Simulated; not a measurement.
# Li on the C site in C: how the atoms around it move

Li on the C site in C, a crystal with space group Fd3̄m: charge state −1, in a supercell of 128 atoms whose total spin moment was set to 2 μB. The atoms were relaxed with PBEsol.

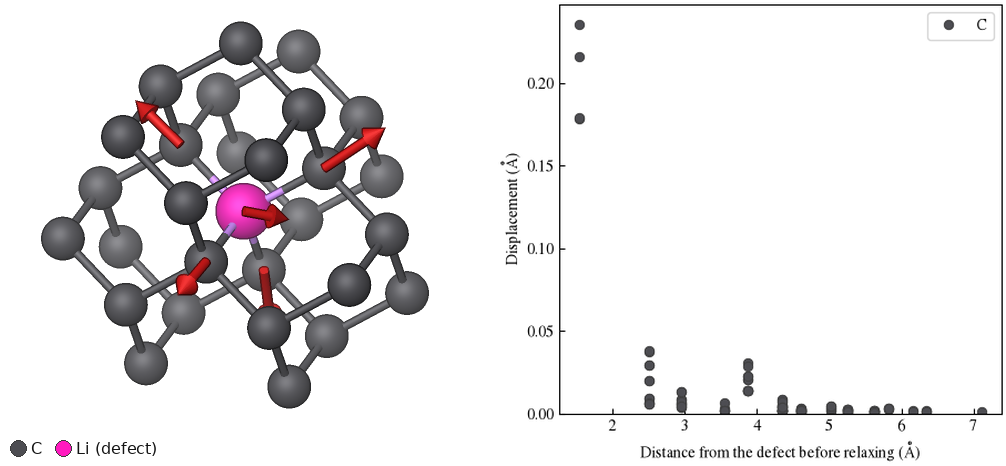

Left: the surroundings of the defect before relaxing, with arrows 6 times as long as the displacements. Right: how far each other atom moves.

The nearest neighbours of the Li atom are four C. Their distance from it grows from 1.54 to 1.74 Å on average. They don't all do so alike: afterwards they lie between 1.68 and 1.80 Å away. Li itself leaves the site's centre by 0.14 Å. The largest displacement of another atom is 0.24 Å; beyond 5.0 Å, half the shortest distance between a defect and its periodic image, no atom moves by more than 0.01 Å.

The run (relaxation of atoms, PBEsol, spin-polarised, LiC127, 128 atoms, charge -1, k-mesh 1×1×1, cutoff 420 eV) took 6.6 min on 4 threads of Arm Neoverse V1, shared host.
